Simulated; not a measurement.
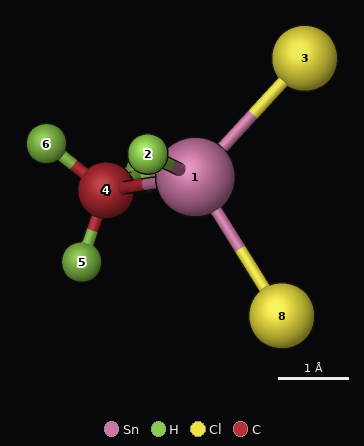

*The input geometry (ball-and-stick view, seen at a tilt; atoms are numbered from 1 in the order of the input). Sticks mark near contacts.*

Bond lengths as drawn: Cl–Sn 2.35 Å, C–H 1.09 Å, C–Sn 2.14 Å and H–Sn 1.70 Å.

Molecular dynamics, with input and output: CH4Cl2Sn (part 1 of 2)

System: CH4Cl2Sn.
Method: RHF/def2-SVP.

It belongs to a series of runs on one base structure; here: dynamics from the start. Figures and captions count atoms from 1; the log counts them from 0 in places.

Input file:
```yaml
crystal:
  periodic: [false, false, false]
  atoms:
    - { symbol: Sn, position_ang: [-0.03067, 0.042864, 0.061522] }
    - { symbol: H, position_ang: [0.029558, -0.176739, 1.741444] }
    - { symbol: Cl, position_ang: [2.190577, 0.041919, -0.713185] }
    - { symbol: C, position_ang: [-1.020736, 1.763157, -0.730695] }
    - { symbol: H, position_ang: [-2.08184, 1.548872, -0.851394] }
    - { symbol: H, position_ang: [-0.894451, 2.611983, -0.059259] }
    - { symbol: H, position_ang: [-0.587117, 2.003542, -1.700161] }
    - { symbol: Cl, position_ang: [-1.042322, -1.876897, -0.847472] }
basis:
  gaussian: { orbitals: def2-SVP }
hamiltonian:
  xc: hf
md:
  timestep: 0.25
  n_steps: 100
  ensemble: nvt_nose_hoover
  temperature: 100.0
  initial_velocities: maxwell_boltzmann
  seed: 869371
  nose_hoover: { tau: 300.0, chain_length: 3 }
```

Machine: 1 thread of Arm Neoverse V1, 24 GiB of memory available, shared host.

Launch command:
```bash
dft run input.yaml --threads 1 --pin off --max-ram 2048MiB --backend cpu --events-out ev --progress --plain --runs-dir out
```

Output:
```
Engine: dft, aarch64-unknown-linux-gnu
Functional definition: HF
  exchange = exact_x
  correlation = 0
1086 factors; integrals over basis functions are off by at most 4.1e-4 eV
mean field evaluation 1: about -31898.1406 eV, gradient 2.6e1 eV
mean field evaluation 2: about -31898.2352 eV, gradient 2.6e1 eV
mean field evaluation 4: about -31900.2925 eV, gradient 2.0e0 eV
mean field evaluation 8: about -31900.3156 eV, gradient 1.0e-1 eV
mean field -31900.31567481 eV, -1172.3149782389 hartree, gradient 4.4e-5 eV, S^2 0.000000; 0 other end points of the search recorded, 0 dependent functions left out
the calculation of the forces begins
reference -31900.31567481 eV, -1172.3149782389 hartree; 33, 33 occupied and 63, 63 virtual orbitals, 1086 factors
md step     0: t =     0.00 fs  T =   100.0 K  F+E_penalty+E_count = -31900.31567481 eV  E_kin = 0.077556 eV  conserved = -31900.23811882 eV  (34 SCF iters)
these checks for a lower state are left out or cut short: starts, cluster_reference, orbital_swaps, neighbouring_geometries, increment
1086 factors; integrals over basis functions are off by at most 4.1e-4 eV
mean field evaluation 16: about -31900.3155 eV, gradient 4.4e-4 eV
mean field -31900.31545625 eV, -1172.3149702069 hartree, gradient 9.4e-6 eV, S^2 0.000000; 0 other end points of the search recorded, 0 dependent functions left out
the calculation of the forces begins
reference -31900.31545625 eV, -1172.3149702069 hartree; 33, 33 occupied and 63, 63 virtual orbitals, 1086 factors
md step     1: t =     0.25 fs  T =    99.7 K  F+E_penalty+E_count = -31900.31545625 eV  E_kin = 0.077338 eV  conserved = -31900.23811802 eV  (26 SCF iters)
[... from here on the SCF iterations and repeated set-up lines of each step are left out, up to the last step ...]
md step     2: t =     0.50 fs  T =    98.8 K  F+E_penalty+E_count = -31900.31473922 eV  E_kin = 0.076623 eV  conserved = -31900.23811580 eV  (26 SCF iters)
md step     3: t =     0.75 fs  T =    97.3 K  F+E_penalty+E_count = -31900.31355886 eV  E_kin = 0.075447 eV  conserved = -31900.23811227 eV  (26 SCF iters)
md step     4: t =     1.00 fs  T =    95.2 K  F+E_penalty+E_count = -31900.31197119 eV  E_kin = 0.073863 eV  conserved = -31900.23810782 eV  (26 SCF iters)
md step     5: t =     1.25 fs  T =    92.8 K  F+E_penalty+E_count = -31900.31004854 eV  E_kin = 0.071946 eV  conserved = -31900.23810253 eV  (26 SCF iters)
md step     6: t =     1.50 fs  T =    90.0 K  F+E_penalty+E_count = -31900.30787477 eV  E_kin = 0.069778 eV  conserved = -31900.23809685 eV  (26 SCF iters)
md step     7: t =     1.75 fs  T =    87.0 K  F+E_penalty+E_count = -31900.30553865 eV  E_kin = 0.067447 eV  conserved = -31900.23809138 eV  (25 SCF iters)
md step     8: t =     2.00 fs  T =    83.9 K  F+E_penalty+E_count = -31900.30312686 eV  E_kin = 0.065041 eV  conserved = -31900.23808643 eV  (25 SCF iters)
md step     9: t =     2.25 fs  T =    80.8 K  F+E_penalty+E_count = -31900.30071793 eV  E_kin = 0.062636 eV  conserved = -31900.23808234 eV  (25 SCF iters)
md step    10: t =     2.50 fs  T =    77.7 K  F+E_penalty+E_count = -31900.29837692 eV  E_kin = 0.060298 eV  conserved = -31900.23807933 eV  (25 SCF iters)
md step    11: t =     2.75 fs  T =    74.9 K  F+E_penalty+E_count = -31900.29615185 eV  E_kin = 0.058075 eV  conserved = -31900.23807751 eV  (25 SCF iters)
md step    12: t =     3.00 fs  T =    72.2 K  F+E_penalty+E_count = -31900.29407203 eV  E_kin = 0.055996 eV  conserved = -31900.23807684 eV  (26 SCF iters)
md step    13: t =     3.25 fs  T =    69.7 K  F+E_penalty+E_count = -31900.29214857 eV  E_kin = 0.054072 eV  conserved = -31900.23807716 eV  (25 SCF iters)
md step    14: t =     3.50 fs  T =    67.4 K  F+E_penalty+E_count = -31900.29037694 eV  E_kin = 0.052299 eV  conserved = -31900.23807831 eV  (25 SCF iters)
md step    15: t =     3.75 fs  T =    65.3 K  F+E_penalty+E_count = -31900.28874062 eV  E_kin = 0.050662 eV  conserved = -31900.23807980 eV  (25 SCF iters)
md step    16: t =     4.00 fs  T =    63.4 K  F+E_penalty+E_count = -31900.28721659 eV  E_kin = 0.049136 eV  conserved = -31900.23808137 eV  (25 SCF iters)
md step    17: t =     4.25 fs  T =    61.5 K  F+E_penalty+E_count = -31900.28578037 eV  E_kin = 0.047699 eV  conserved = -31900.23808270 eV  (25 SCF iters)
md step    18: t =     4.50 fs  T =    59.7 K  F+E_penalty+E_count = -31900.28441110 eV  E_kin = 0.046329 eV  conserved = -31900.23808354 eV  (25 SCF iters)
md step    19: t =     4.75 fs  T =    58.0 K  F+E_penalty+E_count = -31900.28309568 eV  E_kin = 0.045014 eV  conserved = -31900.23808374 eV  (25 SCF iters)
md step    20: t =     5.00 fs  T =    56.4 K  F+E_penalty+E_count = -31900.28183149 eV  E_kin = 0.043750 eV  conserved = -31900.23808315 eV  (25 SCF iters)
md step    21: t =     5.25 fs  T =    54.9 K  F+E_penalty+E_count = -31900.28062792 eV  E_kin = 0.042548 eV  conserved = -31900.23808183 eV  (25 SCF iters)
md step    22: t =     5.50 fs  T =    53.4 K  F+E_penalty+E_count = -31900.27950593 eV  E_kin = 0.041428 eV  conserved = -31900.23807989 eV  (25 SCF iters)
md step    23: t =     5.75 fs  T =    52.1 K  F+E_penalty+E_count = -31900.27849646 eV  E_kin = 0.040422 eV  conserved = -31900.23807750 eV  (25 SCF iters)
md step    24: t =     6.00 fs  T =    51.0 K  F+E_penalty+E_count = -31900.27763757 eV  E_kin = 0.039566 eV  conserved = -31900.23807490 eV  (25 SCF iters)
md step    25: t =     6.25 fs  T =    50.2 K  F+E_penalty+E_count = -31900.27697074 eV  E_kin = 0.038902 eV  conserved = -31900.23807235 eV  (25 SCF iters)
md step    26: t =     6.50 fs  T =    49.6 K  F+E_penalty+E_count = -31900.27653676 eV  E_kin = 0.038470 eV  conserved = -31900.23807010 eV  (35 SCF iters)
md step    27: t =     6.75 fs  T =    49.4 K  F+E_penalty+E_count = -31900.27637155 eV  E_kin = 0.038307 eV  conserved = -31900.23806842 eV  (25 SCF iters)
md step    28: t =     7.00 fs  T =    49.6 K  F+E_penalty+E_count = -31900.27650229 eV  E_kin = 0.038439 eV  conserved = -31900.23806748 eV  (25 SCF iters)
md step    29: t =     7.25 fs  T =    50.1 K  F+E_penalty+E_count = -31900.27694417 eV  E_kin = 0.038882 eV  conserved = -31900.23806744 eV  (25 SCF iters)
md step    30: t =     7.50 fs  T =    51.1 K  F+E_penalty+E_count = -31900.27769799 eV  E_kin = 0.039635 eV  conserved = -31900.23806837 eV  (25 SCF iters)
md step    31: t =     7.75 fs  T =    52.5 K  F+E_penalty+E_count = -31900.27874886 eV  E_kin = 0.040685 eV  conserved = -31900.23807031 eV  (25 SCF iters)
md step    32: t =     8.00 fs  T =    54.2 K  F+E_penalty+E_count = -31900.28006601 eV  E_kin = 0.041999 eV  conserved = -31900.23807325 eV  (25 SCF iters)
md step    33: t =     8.25 fs  T =    56.1 K  F+E_penalty+E_count = -31900.28160350 eV  E_kin = 0.043534 eV  conserved = -31900.23807691 eV  (25 SCF iters)
md step    34: t =     8.50 fs  T =    58.3 K  F+E_penalty+E_count = -31900.28330281 eV  E_kin = 0.045229 eV  conserved = -31900.23808117 eV  (25 SCF iters)
md step    35: t =     8.75 fs  T =    60.6 K  F+E_penalty+E_count = -31900.28509568 eV  E_kin = 0.047018 eV  conserved = -31900.23808581 eV  (25 SCF iters)
md step    36: t =     9.00 fs  T =    63.0 K  F+E_penalty+E_count = -31900.28690806 eV  E_kin = 0.048827 eV  conserved = -31900.23809049 eV  (25 SCF iters)
md step    37: t =     9.25 fs  T =    65.2 K  F+E_penalty+E_count = -31900.28866477 eV  E_kin = 0.050580 eV  conserved = -31900.23809494 eV  (25 SCF iters)
md step    38: t =     9.50 fs  T =    67.3 K  F+E_penalty+E_count = -31900.29029418 eV  E_kin = 0.052206 eV  conserved = -31900.23809888 eV  (25 SCF iters)
md step    39: t =     9.75 fs  T =    69.2 K  F+E_penalty+E_count = -31900.29173299 eV  E_kin = 0.053643 eV  conserved = -31900.23810202 eV  (25 SCF iters)
md step    40: t =    10.00 fs  T =    70.7 K  F+E_penalty+E_count = -31900.29293033 eV  E_kin = 0.054839 eV  conserved = -31900.23810417 eV  (25 SCF iters)
md step    41: t =    10.25 fs  T =    71.9 K  F+E_penalty+E_count = -31900.29385112 eV  E_kin = 0.055760 eV  conserved = -31900.23810518 eV  (25 SCF iters)
md step    42: t =    10.50 fs  T =    72.7 K  F+E_penalty+E_count = -31900.29447816 eV  E_kin = 0.056388 eV  conserved = -31900.23810503 eV  (25 SCF iters)
md step    43: t =    10.75 fs  T =    73.1 K  F+E_penalty+E_count = -31900.29481273 eV  E_kin = 0.056725 eV  conserved = -31900.23810377 eV  (25 SCF iters)
md step    44: t =    11.00 fs  T =    73.2 K  F+E_penalty+E_count = -31900.29487365 eV  E_kin = 0.056789 eV  conserved = -31900.23810157 eV  (25 SCF iters)
md step    45: t =    11.25 fs  T =    73.0 K  F+E_penalty+E_count = -31900.29469472 eV  E_kin = 0.056614 eV  conserved = -31900.23809873 eV  (25 SCF iters)
md step    46: t =    11.50 fs  T =    72.5 K  F+E_penalty+E_count = -31900.29432056 eV  E_kin = 0.056245 eV  conserved = -31900.23809546 eV  (25 SCF iters)
md step    47: t =    11.75 fs  T =    71.9 K  F+E_penalty+E_count = -31900.29380201 eV  E_kin = 0.055730 eV  conserved = -31900.23809219 eV  (25 SCF iters)
md step    48: t =    12.00 fs  T =    71.1 K  F+E_penalty+E_count = -31900.29319032 eV  E_kin = 0.055123 eV  conserved = -31900.23808921 eV  (26 SCF iters)
md step    49: t =    12.25 fs  T =    70.2 K  F+E_penalty+E_count = -31900.29253194 eV  E_kin = 0.054468 eV  conserved = -31900.23808685 eV  (26 SCF iters)
md step    50: t =    12.50 fs  T =    69.4 K  F+E_penalty+E_count = -31900.29186377 eV  E_kin = 0.053803 eV  conserved = -31900.23808533 eV  (26 SCF iters)
md step    51: t =    12.75 fs  T =    68.5 K  F+E_penalty+E_count = -31900.29120975 eV  E_kin = 0.053150 eV  conserved = -31900.23808475 eV  (25 SCF iters)
md step    52: t =    13.00 fs  T =    67.7 K  F+E_penalty+E_count = -31900.29057907 eV  E_kin = 0.052520 eV  conserved = -31900.23808511 eV  (25 SCF iters)
md step    53: t =    13.25 fs  T =    66.9 K  F+E_penalty+E_count = -31900.28996622 eV  E_kin = 0.051908 eV  conserved = -31900.23808633 eV  (25 SCF iters)
md step    54: t =    13.50 fs  T =    66.1 K  F+E_penalty+E_count = -31900.28935276 eV  E_kin = 0.051294 eV  conserved = -31900.23808813 eV  (35 SCF iters)
md step    55: t =    13.75 fs  T =    65.3 K  F+E_penalty+E_count = -31900.28871080 eV  E_kin = 0.050651 eV  conserved = -31900.23809027 eV  (25 SCF iters)
md step    56: t =    14.00 fs  T =    64.4 K  F+E_penalty+E_count = -31900.28800736 eV  E_kin = 0.049946 eV  conserved = -31900.23809241 eV  (25 SCF iters)
md step    57: t =    14.25 fs  T =    63.4 K  F+E_penalty+E_count = -31900.28720940 eV  E_kin = 0.049148 eV  conserved = -31900.23809423 eV  (25 SCF iters)
md step    58: t =    14.50 fs  T =    62.2 K  F+E_penalty+E_count = -31900.28628876 eV  E_kin = 0.048227 eV  conserved = -31900.23809547 eV  (25 SCF iters)
md step    59: t =    14.75 fs  T =    60.8 K  F+E_penalty+E_count = -31900.28522645 eV  E_kin = 0.047166 eV  conserved = -31900.23809591 eV  (25 SCF iters)
md step    60: t =    15.00 fs  T =    59.3 K  F+E_penalty+E_count = -31900.28401600 eV  E_kin = 0.045957 eV  conserved = -31900.23809544 eV  (25 SCF iters)
md step    61: t =    15.25 fs  T =    57.5 K  F+E_penalty+E_count = -31900.28266541 eV  E_kin = 0.044609 eV  conserved = -31900.23809403 eV  (25 SCF iters)
md step    62: t =    15.50 fs  T =    55.6 K  F+E_penalty+E_count = -31900.28119770 eV  E_kin = 0.043145 eV  conserved = -31900.23809172 eV  (25 SCF iters)
md step    63: t =    15.75 fs  T =    53.6 K  F+E_penalty+E_count = -31900.27964999 eV  E_kin = 0.041601 eV  conserved = -31900.23808866 eV  (25 SCF iters)
md step    64: t =    16.00 fs  T =    51.6 K  F+E_penalty+E_count = -31900.27807135 eV  E_kin = 0.040028 eV  conserved = -31900.23808505 eV  (25 SCF iters)
md step    65: t =    16.25 fs  T =    49.6 K  F+E_penalty+E_count = -31900.27651965 eV  E_kin = 0.038481 eV  conserved = -31900.23808113 eV  (25 SCF iters)
md step    66: t =    16.50 fs  T =    47.7 K  F+E_penalty+E_count = -31900.27505760 eV  E_kin = 0.037024 eV  conserved = -31900.23807718 eV  (25 SCF iters)
md step    67: t =    16.75 fs  T =    46.1 K  F+E_penalty+E_count = -31900.27374854 eV  E_kin = 0.035720 eV  conserved = -31900.23807345 eV  (25 SCF iters)
md step    68: t =    17.00 fs  T =    44.6 K  F+E_penalty+E_count = -31900.27265217 eV  E_kin = 0.034628 eV  conserved = -31900.23807020 eV  (25 SCF iters)
md step    69: t =    17.25 fs  T =    43.6 K  F+E_penalty+E_count = -31900.27182052 eV  E_kin = 0.033800 eV  conserved = -31900.23806764 eV  (25 SCF iters)
md step    70: t =    17.50 fs  T =    42.9 K  F+E_penalty+E_count = -31900.27129452 eV  E_kin = 0.033277 eV  conserved = -31900.23806595 eV  (25 SCF iters)
md step    71: t =    17.75 fs  T =    42.7 K  F+E_penalty+E_count = -31900.27110131 eV  E_kin = 0.033085 eV  conserved = -31900.23806522 eV  (25 SCF iters)
md step    72: t =    18.00 fs  T =    42.9 K  F+E_penalty+E_count = -31900.27125255 eV  E_kin = 0.033237 eV  conserved = -31900.23806551 eV  (25 SCF iters)
md step    73: t =    18.25 fs  T =    43.5 K  F+E_penalty+E_count = -31900.27174369 eV  E_kin = 0.033728 eV  conserved = -31900.23806678 eV  (25 SCF iters)
md step    74: t =    18.50 fs  T =    44.5 K  F+E_penalty+E_count = -31900.27255439 eV  E_kin = 0.034538 eV  conserved = -31900.23806895 eV  (25 SCF iters)
md step    75: t =    18.75 fs  T =    45.9 K  F+E_penalty+E_count = -31900.27365002 eV  E_kin = 0.035632 eV  conserved = -31900.23807186 eV  (24 SCF iters)
md step    76: t =    19.00 fs  T =    47.7 K  F+E_penalty+E_count = -31900.27498410 eV  E_kin = 0.036964 eV  conserved = -31900.23807531 eV  (25 SCF iters)
md step    77: t =    19.25 fs  T =    49.6 K  F+E_penalty+E_count = -31900.27650160 eV  E_kin = 0.038479 eV  conserved = -31900.23807906 eV  (25 SCF iters)
md step    78: t =    19.50 fs  T =    51.7 K  F+E_penalty+E_count = -31900.27814285 eV  E_kin = 0.040118 eV  conserved = -31900.23808284 eV  (25 SCF iters)
md step    79: t =    19.75 fs  T =    53.9 K  F+E_penalty+E_count = -31900.27984775 eV  E_kin = 0.041822 eV  conserved = -31900.23808638 eV  (25 SCF iters)
md step    80: t =    20.00 fs  T =    56.1 K  F+E_penalty+E_count = -31900.28156004 eV  E_kin = 0.043532 eV  conserved = -31900.23808944 eV  (25 SCF iters)
md step    81: t =    20.25 fs  T =    58.3 K  F+E_penalty+E_count = -31900.28323116 eV  E_kin = 0.045203 eV  conserved = -31900.23809181 eV  (26 SCF iters)
md step    82: t =    20.50 fs  T =    60.3 K  F+E_penalty+E_count = -31900.28482342 eV  E_kin = 0.046796 eV  conserved = -31900.23809337 eV  (35 SCF iters)
md step    83: t =    20.75 fs  T =    62.3 K  F+E_penalty+E_count = -31900.28631209 eV  E_kin = 0.048286 eV  conserved = -31900.23809405 eV  (26 SCF iters)
md step    84: t =    21.00 fs  T =    64.0 K  F+E_penalty+E_count = -31900.28768622 eV  E_kin = 0.049662 eV  conserved = -31900.23809391 eV  (26 SCF iters)
md step    85: t =    21.25 fs  T =    65.7 K  F+E_penalty+E_count = -31900.28894796 eV  E_kin = 0.050927 eV  conserved = -31900.23809306 eV  (25 SCF iters)
md step    86: t =    21.50 fs  T =    67.2 K  F+E_penalty+E_count = -31900.29011049 eV  E_kin = 0.052093 eV  conserved = -31900.23809172 eV  (25 SCF iters)
md step    87: t =    21.75 fs  T =    68.6 K  F+E_penalty+E_count = -31900.29119460 eV  E_kin = 0.053181 eV  conserved = -31900.23809011 eV  (26 SCF iters)
md step    88: t =    22.00 fs  T =    69.9 K  F+E_penalty+E_count = -31900.29222455 eV  E_kin = 0.054215 eV  conserved = -31900.23808864 eV  (25 SCF iters)
md step    89: t =    22.25 fs  T =    71.2 K  F+E_penalty+E_count = -31900.29322306 eV  E_kin = 0.055217 eV  conserved = -31900.23808753 eV  (25 SCF iters)
md step    90: t =    22.50 fs  T =    72.5 K  F+E_penalty+E_count = -31900.29420689 eV  E_kin = 0.056204 eV  conserved = -31900.23808705 eV  (26 SCF iters)
```

Timing: the run behind this (8 atoms in its input) took 4.2 min on one thread of Arm Neoverse V1. The machine was shared, so the time is rough. The program was a development build.
